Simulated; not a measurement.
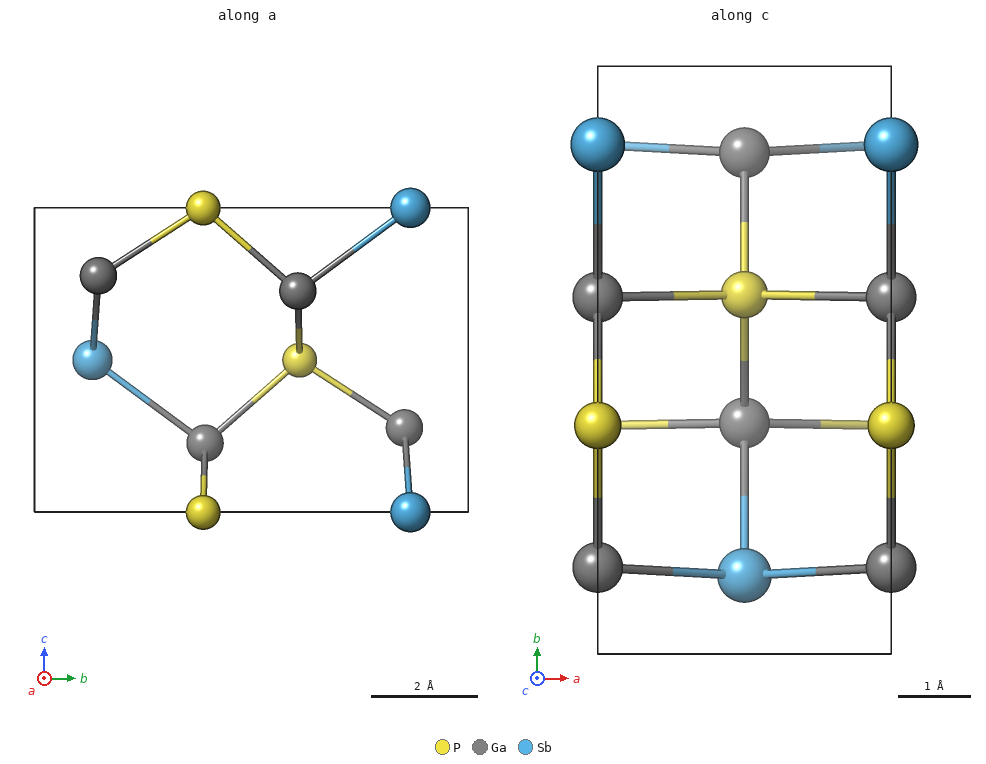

The crystal in a ball-and-stick representation, seen along the a axis and along the c axis. Thin lines show the conventional unit cell, with boundary atoms drawn in all their periodic places.

Ga2SbP, space group Pmn2_1 (No. 31), a = 4.10 Å, b = 8.21 Å, c = 5.76 Å, α = 90.00°, β = 90.00°, γ = 90.00°.

Method used: difference of finished runs, DFT, PBE0, plane waves, PAW. It ran with plane waves up to 420 eV.

**What does the calculation say: metal or gapped?**

A semiconductor at this level, with a gap of 1.65 eV.

The model was built from a structure type filled with these elements by a generator (whether the compound takes this form wasn't checked). Earlier steps of the study may have refined or changed the cell and positions. The program was used for an electronic-structure calculation on it.
